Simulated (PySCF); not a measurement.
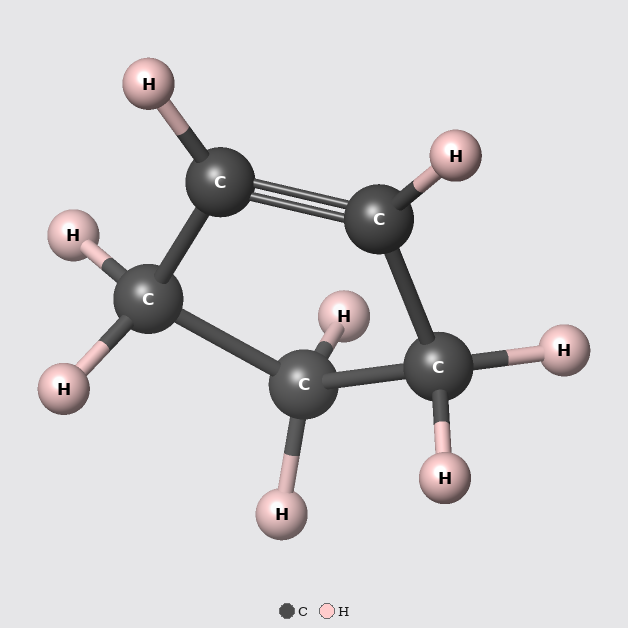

The computed structure is the end point of a PBE0-D3(BJ)/def2-SVP optimisation. No frequency run is at hand to confirm it as a minimum. Method: ωB97X-D/def2-SVPD in dichloromethane (IEF-PCM) (PySCF 2.14.0). Excitations: vertical, linear response.

Give the HOMO energy (Kohn–Sham orbital) at this level.

Answer. −8.67 eV.

Estimate the mean static polarisability.

Answer. 74.9 bohr³.

What is the lowest vertical singlet excitation?

Answer. 6.83 eV.

Give the dipole moment at this level.

Answer. 0.35 D.

Time and hardware: the TDDFT wB97X-D/def2-SVPD run behind this (13 atoms in its input) took 19 s (wall time) on one thread of Intel Xeon Platinum 8259CL, with a peak memory of 0.78 GiB. The host was shared with other jobs.
